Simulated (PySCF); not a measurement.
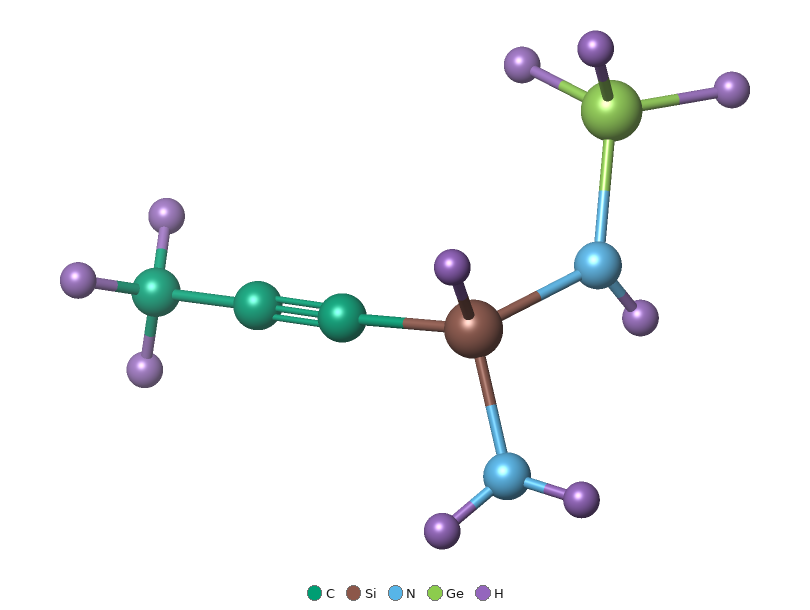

The geometry was computed by an optimisation with GFN2-xTB. No frequency run is at hand to confirm it as a minimum. Level of theory: PBE0/def2-SVPD, gas phase (PySCF 2.14.0). Excitations: vertical, linear response.

What does the calculation give?

The species is C₃H₁₀GeN₂Si (`CC#C[Si@@H](N)[NH][GeH3]`).
- dipole moment: 1.35 D
- HOMO energy (Kohn–Sham orbital): −7.16 eV
- LUMO energy (Kohn–Sham orbital): 0.07 eV
- HOMO–LUMO gap: 7.24 eV
- mean static polarisability: 106.3 bohr³
- lowest vertical singlet excitation: 5.91 eV
- its oscillator strength: 0.005
- brightest of the 8 lowest singlets: 6.66 eV
- its oscillator strength: 0.02

The geometry is semi-empirical. Around Ge, Si such bond lengths and angles can be off by a tenth of an ångström or more and by several degrees, and values that hang on the shape move with them.

The TDDFT PBE0/def2-SVPD run behind this (17 atoms in its input) took 64 s on one thread (processor not recorded).
